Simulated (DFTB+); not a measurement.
**Geometry relaxation, with input and output: Li₄H₄**

The run: geometry relaxation of Li₄H₄ ((LiH)4 cube). Method and program: GFN2-xTB, R-SCC, dispersion built in (DFTB+ 25.1).

The geometry comes from this level: GFN1-xTB.

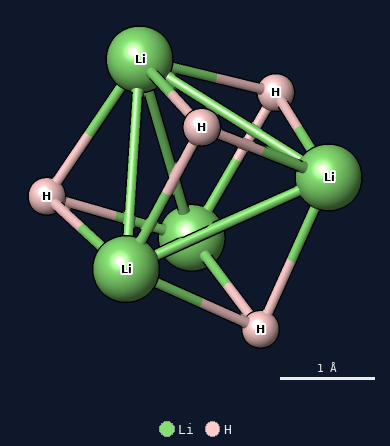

**Figure 1.** The structure as given in the input (ball-and-stick view, seen at a tilt). Sticks mark near contacts. Bond lengths as drawn: H–Li 1.82 to 1.84 Å and Li–Li 2.42 Å.

Input (dftb_in.hsd)
```
# GFN2-XTB geometry optimisation
Geometry {
  TypeNames {
    "Li" "H"
  }
  TypesAndCoordinates [Angstrom] {
    1 1.293290 0.325620 0.645200
    2 0.541010 1.489960 -0.553290
    1 -0.996260 1.046320 0.327570
    2 -0.198880 0.067650 1.662670
    1 -0.485230 -1.311870 0.491600
    2 1.125480 -1.185740 -0.374880
    1 0.180880 -0.063960 -1.470610
    2 -1.460300 -0.367970 -0.728270
  }
}

Driver = ConjugateGradient {
  MovedAtoms = 1:-1
  MaxForceComponent = 0.001
  MaxSteps = 100
  AppendGeometries = Yes
}

Hamiltonian = xTB {
  Method = "GFN2-xTB"
  Filling = Fermi {
    Temperature [Kelvin] = 300
  }
}

Analysis {
  PrintForces = Yes
}

Options {
  WriteResultsTag = Yes
}

ParserOptions {
  ParserVersion = 14
}
```

Run on 1 thread of AMD EPYC (Zen 3), 32 GiB of memory available, shared host.

Launch command:
```bash
dftb+ > output.log
```

Output
```
|  DFTB+ development version (commit: a23bfb2)

Reading input file 'dftb_in.hsd'
Parser version: 14

--------------------------------------------------------------------------------
WARNING!
-> This driver is deprecated and will be removed in future versions.
Please use the GeometryOptimisation driver instead.
Path: dftbplusinput/Driver/ConjugateGradient
Line: 18-23 (File: dftb_in.hsd)

Processed input in HSD format written to 'dftb_pin.hsd'

Starting initialization...
--------------------------------------------------------------------------------
OpenMP threads:              1
Chosen random seed:          236401106
Current stacksize:           unlimited
Mode:                        Conjugate gradient relaxation
Self consistent charges:     Yes
SCC-tolerance:                 0.100000E-04
Max. scc iterations:                    100
Shell resolved Hubbard:      Yes
Spin polarisation:           No
Nr. of up electrons:             4.000000
Nr. of down electrons:           4.000000
Periodic boundaries:         No
Electronic solver:           Relatively robust
Mixer:                       Broyden mixer
Mixing parameter:                  0.200000
Nr. of chrg. vec. in memory:            100
Max. SCC-cycles:                        100
Nr. of moved atoms:                       8
Max. nr. of geometry steps:             100
Force tolerance:               0.100000E-02
tblite library version:      0.3.0
-> parametrization:          GFN2-xTB
-> repulsion:                Yes
-> dispersion:               Yes
-> halogen bonding:          No
-> electrostatics:           Yes
   -> isotropic:             Yes
   -> anisotropic:           Yes
   -> third-order:           Yes
Electronic temperature:              0.950045E-03 H      0.258520E-01 eV
Initial charges:             Set automatically (system chrg:   0.000E+00)
Included shells:            Li:  s, p
                             H:  s
Extra options:
                             Mulliken analysis
Force type                   original

--------------------------------------------------------------------------------

***  Geometry step: 0

 iSCC Total electronic   Diff electronic      SCC error
    1   -0.32205681E+01    0.00000000E+00    0.11650555E+01
    2   -0.32238470E+01   -0.32205681E+01    0.93714525E+00
    3   -0.32404696E+01   -0.32789031E-02    0.40180705E+00
    4   -0.32402542E+01   -0.16622634E-01    0.38446436E+00
    5   -0.32416805E+01    0.21544526E-03    0.10841892E+00
    6   -0.32409502E+01   -0.14263529E-02    0.10709876E+00
    7   -0.32415420E+01    0.73030950E-03    0.64398388E-01
    8   -0.32420509E+01   -0.59174054E-03    0.15514751E-01
    9   -0.32421156E+01   -0.50894910E-03    0.13138013E-01
   10   -0.32423579E+01   -0.64644728E-04    0.37695043E-02
   11   -0.32424246E+01   -0.24236874E-03    0.11266879E-02
   12   -0.32424502E+01   -0.66627050E-04    0.12661198E-03
   13   -0.32424512E+01   -0.25679100E-04    0.10894582E-03
   14   -0.32424535E+01   -0.92886858E-06    0.95978740E-05

Total Energy:                       -3.2245851558 H          -87.7454 eV
Extrapolated to 0K:                 -3.2245851558 H          -87.7454 eV
Total Mermin free energy:           -3.2245851558 H          -87.7454 eV
Force related energy:               -3.2245851558 H          -87.7454 eV

Maximal force component:             0.406460E-02
Averaged force norm:                 0.311567E-02

--------------------------------------------------------------------------------

***  Geometry step: 1

 iSCC Total electronic   Diff electronic      SCC error
    1   -0.32413874E+01    0.00000000E+00    0.62430681E-02
    2   -0.32413831E+01    0.10661351E-02    0.51373566E-02
    3   -0.32413705E+01    0.43097470E-05    0.11858100E-02
    4   -0.32413816E+01    0.12579488E-04    0.27701177E-03
    5   -0.32413855E+01   -0.11087627E-04    0.16137198E-03
    6   -0.32413881E+01   -0.39639032E-05    0.95346478E-04
    7   -0.32413915E+01   -0.25991979E-05    0.10677168E-04
    8   -0.32413917E+01   -0.34139670E-05    0.23137922E-05

Total Energy:                       -3.2248985391 H          -87.7540 eV
Extrapolated to 0K:                 -3.2248985391 H          -87.7540 eV
Total Mermin free energy:           -3.2248985391 H          -87.7540 eV
Force related energy:               -3.2248985391 H          -87.7540 eV

Maximal force component:             0.256658E-02
Averaged force norm:                 0.192901E-02

--------------------------------------------------------------------------------

***  Geometry step: 2

 iSCC Total electronic   Diff electronic      SCC error
    1   -0.32395476E+01    0.00000000E+00    0.10041885E-01
    2   -0.32395359E+01    0.18441048E-02    0.82680250E-02
    3   -0.32394987E+01    0.11649045E-04    0.21850892E-02
    4   -0.32395116E+01    0.37279025E-04    0.48669258E-03
    5   -0.32395177E+01   -0.12959093E-04    0.26524085E-03
    6   -0.32395220E+01   -0.60482330E-05    0.15248195E-03
    7   -0.32395272E+01   -0.42966037E-05    0.16430044E-04
    8   -0.32395274E+01   -0.52206145E-05    0.46287088E-05

Total Energy:                       -3.2250944354 H          -87.7593 eV
Extrapolated to 0K:                 -3.2250944354 H          -87.7593 eV
Total Mermin free energy:           -3.2250944354 H          -87.7593 eV
Force related energy:               -3.2250944354 H          -87.7593 eV

Maximal force component:             0.695581E-03
Averaged force norm:                 0.551949E-03

--------------------------------------------------------------------------------

***  Geometry step: 3

 iSCC Total electronic   Diff electronic      SCC error
    1   -0.32362361E+01    0.00000000E+00    0.16270549E-01
    2   -0.32362061E+01    0.32913697E-02    0.13403929E-01
    3   -0.32361063E+01    0.29966271E-04    0.39113714E-02
    4   -0.32361119E+01    0.99783670E-04    0.85291287E-03
    5   -0.32361204E+01   -0.55750745E-05    0.45370555E-03
    6   -0.32361280E+01   -0.84743861E-05    0.23888799E-03
    7   -0.32361357E+01   -0.76583344E-05    0.31813550E-04
    8   -0.32361361E+01   -0.76694948E-05    0.80811866E-05

Total Energy:                       -3.2246403411 H          -87.7469 eV
Extrapolated to 0K:                 -3.2246403411 H          -87.7469 eV
Total Mermin free energy:           -3.2246403411 H          -87.7469 eV
Force related energy:               -3.2246403411 H          -87.7469 eV

Maximal force component:             0.325814E-02
Averaged force norm:                 0.295786E-02

--------------------------------------------------------------------------------

***  Geometry step: 4

 iSCC Total electronic   Diff electronic      SCC error
    1   -0.32394484E+01    0.00000000E+00    0.16244231E-01
    2   -0.32394677E+01   -0.33122871E-02    0.13353175E-01
    3   -0.32395257E+01   -0.19347000E-04    0.38517558E-02
    4   -0.32395085E+01   -0.58030296E-04    0.77368089E-03
    5   -0.32394982E+01    0.17269828E-04    0.42818843E-03
    6   -0.32394919E+01    0.10266572E-04    0.24974706E-03
    7   -0.32394838E+01    0.62838280E-05    0.28013661E-04
    8   -0.32394833E+01    0.81612005E-05    0.80558054E-05

Total Energy:                       -3.2250944857 H          -87.7593 eV
Extrapolated to 0K:                 -3.2250944857 H          -87.7593 eV
Total Mermin free energy:           -3.2250944857 H          -87.7593 eV
Force related energy:               -3.2250944857 H          -87.7593 eV

Maximal force component:             0.714965E-03
Averaged force norm:                 0.558256E-03

Geometry converged

--------------------------------------------------------------------------------
--------------------------------------------------------------------------------
SCC                                    +       0.04 ( 79.8%)       0.09 ( 89.7%)
--------------------------------------------------------------------------------
Missing                                +       0.01 ( 20.2%)       0.01 ( 10.3%)
Total                                  =       0.05 (100.0%)       0.10 (100.0%)
--------------------------------------------------------------------------------
```

File detailed.out
```
Fermi distribution function

Geometry optimization step: 4

********************************************************************************
 iSCC Total electronic   Diff electronic      SCC error
    8   -0.32394833E+01    0.81612005E-05    0.80558054E-05
********************************************************************************

Coordinates of moved atoms (au):
    1      2.49189808      0.62823619      1.24390235
    2      1.02643059      2.82517051     -1.05201404
    3     -1.91605269      2.02056443      0.63386516
    4     -0.38039178      0.12756995      3.15732427
    5     -0.93054063     -2.52888924      0.95077825
    6      2.13635971     -2.25038425     -0.71429648
    7      0.35319036     -0.12132764     -2.83299943
    8     -2.78091253     -0.70092105     -1.38657898

 Total charge:    -0.00000000

 Atomic gross charges (e)
 Atom           Charge
    1       0.43813497
    2      -0.43778325
    3       0.43788662
    4      -0.43797116
    5       0.43780460
    6      -0.43782026
    7       0.43750611
    8      -0.43775763

Nr. of electrons (up):      8.00000000
Atom populations (up)
 Atom       Population
    1       0.56186503
    2       1.43778325
    3       0.56211338
    4       1.43797116
    5       0.56219540
    6       1.43782026
    7       0.56249389
    8       1.43775763

l-shell populations (up)
 Atom Sh.   l       Population
    1   1   0       0.25302789
    1   2   1       0.30883714
    2   1   0       1.43778325
    3   1   0       0.25305199
    3   2   1       0.30906139
    4   1   0       1.43797116
    5   1   0       0.25301503
    5   2   1       0.30918037
    6   1   0       1.43782026
    7   1   0       0.25305828
    7   2   1       0.30943561
    8   1   0       1.43775763

Orbital populations (up)
 Atom Sh.   l   m       Population  Label
    1   1   0   0       0.25302789  s
    1   2   1  -1       0.13558604  p_y
    1   2   1   0       0.12003990  p_z
    1   2   1   1       0.05321120  p_x
    2   1   0   0       1.43778325  s
    3   1   0   0       0.25305199  s
    3   2   1  -1       0.08411284  p_y
    3   2   1   0       0.13522846  p_z
    3   2   1   1       0.08972010  p_x
    4   1   0   0       1.43797116  s
    5   1   0   0       0.25301503  s
    5   2   1  -1       0.05085593  p_y
    5   2   1   0       0.12894624  p_z
    5   2   1   1       0.12937821  p_x
    6   1   0   0       1.43782026  s
    7   1   0   0       0.25305828  s
    7   2   1  -1       0.14129677  p_y
    7   2   1   0       0.02792473  p_z
    7   2   1   1       0.14021412  p_x
    8   1   0   0       1.43775763  s

Fermi level:                        -0.2528511391 H           -6.8804 eV
Band energy:                        -3.0452257637 H          -82.8648 eV
TS:                                  0.0000000000 H            0.0000 eV
Band free energy (E-TS):            -3.0452257637 H          -82.8648 eV
Extrapolated E(0K):                 -3.0452257637 H          -82.8648 eV
Input / Output electrons (q):      8.0000000000      8.0000000000

Energy H0:                          -3.3244135167 H          -90.4619 eV
Energy SCC:                          0.0849301755 H            2.3111 eV
Total Electronic energy:            -3.2394833412 H          -88.1508 eV
Repulsive energy:                    0.0237745092 H            0.6469 eV
Total energy:                       -3.2250944857 H          -87.7593 eV
Extrapolated to 0:                  -3.2250944857 H          -87.7593 eV
Total Mermin free energy:           -3.2250944857 H          -87.7593 eV
Force related energy:               -3.2250944857 H          -87.7593 eV

Non-constrained calculation

SCC converged

Full geometry written in geo_end.{xyz|gen}

Total Forces
    1      0.000202524942      0.000046380980      0.000177897438
    2     -0.000210338123     -0.000714965151      0.000145839630
    3     -0.000134073178      0.000187765413      0.000054629976
    4     -0.000023935013     -0.000068039023     -0.000708568365
    5     -0.000033547879     -0.000170980431      0.000087703568
    6     -0.000485809951      0.000575286382      0.000047325080
    7     -0.000001783432     -0.000024926519     -0.000176861542
    8      0.000686962635      0.000169478349      0.000372034215

Maximal derivative component:        0.714965E-03 au
Max force for moved atoms::          0.714965E-03 au

Dipole moment:   -0.00212323   -0.00210025   -0.00625484 au
Dipole moment:   -0.00539671   -0.00533829   -0.01589822 Debye

Geometry converged
```

Trajectory as extended XYZ (Å, eV, eV/Å), 5 frames, from step=0 to step=4
```
8
Properties=species:S:1:pos:R:3 step=0 energy=-87.74543
Li    1.2933    0.3256    0.6452
H     0.5410    1.4900   -0.5533
Li   -0.9963    1.0463    0.3276
H    -0.1989    0.0677    1.6627
Li   -0.4852   -1.3119    0.4916
H     1.1255   -1.1857   -0.3749
Li    0.1809   -0.0640   -1.4706
H    -1.4603   -0.3680   -0.7283
8
Properties=species:S:1:pos:R:3 step=1 energy=-87.75396
Li    1.3029    0.3282    0.6501
H     0.5418    1.4919   -0.5546
Li   -1.0029    1.0550    0.3305
H    -0.1998    0.0676    1.6657
Li   -0.4879   -1.3218    0.4959
H     1.1274   -1.1877   -0.3760
Li    0.1832   -0.0640   -1.4814
H    -1.4646   -0.3691   -0.7303
8
Properties=species:S:1:pos:R:3 step=2 energy=-87.75929
Li    1.3183    0.3323    0.6581
H     0.5431    1.4950   -0.5566
Li   -1.0137    1.0689    0.3353
H    -0.2013    0.0675    1.6707
Li   -0.4923   -1.3379    0.5030
H     1.1304   -1.1908   -0.3780
Li    0.1868   -0.0642   -1.4988
H    -1.4714   -0.3709   -0.7337
8
Properties=species:S:1:pos:R:3 step=3 energy=-87.74693
Li    1.3433    0.3391    0.6709
H     0.5453    1.4999   -0.5600
Li   -1.0311    1.0915    0.3431
H    -0.2036    0.0674    1.6787
Li   -0.4994   -1.3639    0.5143
H     1.1354   -1.1958   -0.3810
Li    0.1928   -0.0644   -1.5269
H    -1.4826   -0.3738   -0.7391
8
Properties=species:S:1:pos:R:3 step=4 energy=-87.75929
Li    1.3187    0.3325    0.6582
H     0.5432    1.4950   -0.5567
Li   -1.0139    1.0692    0.3354
H    -0.2013    0.0675    1.6708
Li   -0.4924   -1.3382    0.5031
H     1.1305   -1.1908   -0.3780
Li    0.1869   -0.0642   -1.4992
H    -1.4716   -0.3709   -0.7338
```

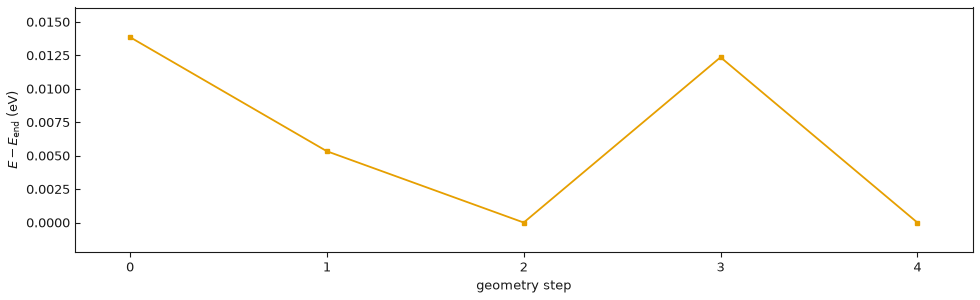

**Figure 2.** Progress of the relaxation, step by step (steps are counted from 0).

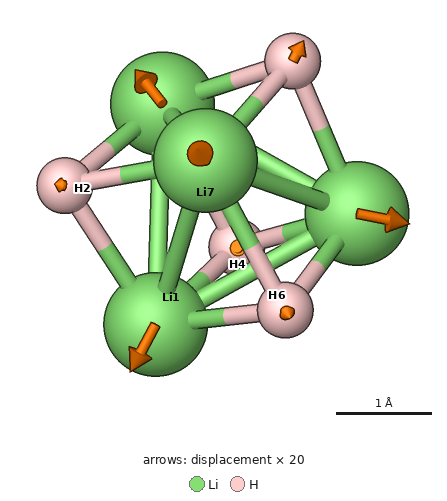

**Figure 3.** The starting structure with the displacements as orange arrows, magnified 20 times (ball-and-stick view, seen at a tilt). The two geometries are laid on each other by the best rigid fit. Over 4 geometry steps the energy falls by 0.014 eV. The largest moves after the best rigid fit, 0.030 Å, are those of Li3 and Li5. By element the largest moves are Li 0.030 Å, H 0.013 Å. Among the contacts that change: Li1–Li3 2.421 → 2.467 Å, Li1–H4 1.824 → 1.845 Å, H4–Li5 1.832 → 1.850 Å, H2–Li3 1.826 → 1.844 Å. (Atoms are counted from 1 in the order of the input.)

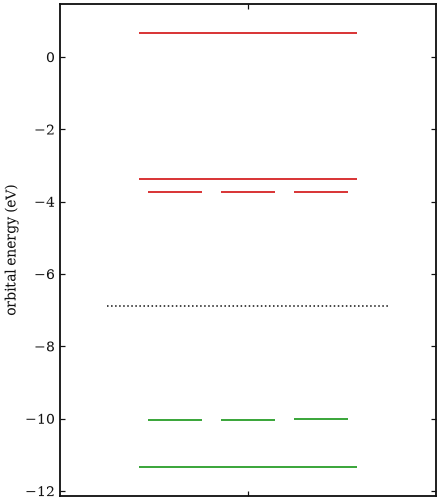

**Figure 4.** Orbital energies near the frontier; the dotted line parts filled from empty levels, and levels within 0.02 eV of each other stand side by side. Highest filled −10.02 eV, lowest empty −3.74 eV, 6.28 eV apart.

Results in brief

```csv
quantity,value
outcome,converged
Mermin free energy,−3.225094 hartree
basis functions,20
largest force,0.041 eV/Å
HOMO,−10.02 eV
LUMO,−3.74 eV
dipole moment,0.02 D
peak memory,0.071 GiB
```

Notes

Settings chosen away from the usual ones: optimiser.

The DFTB+ run behind this (8 atoms in its input) needed 0.14 s of wall time on one thread of AMD EPYC 7R43 (Zen 3). The machine was shared with other jobs.
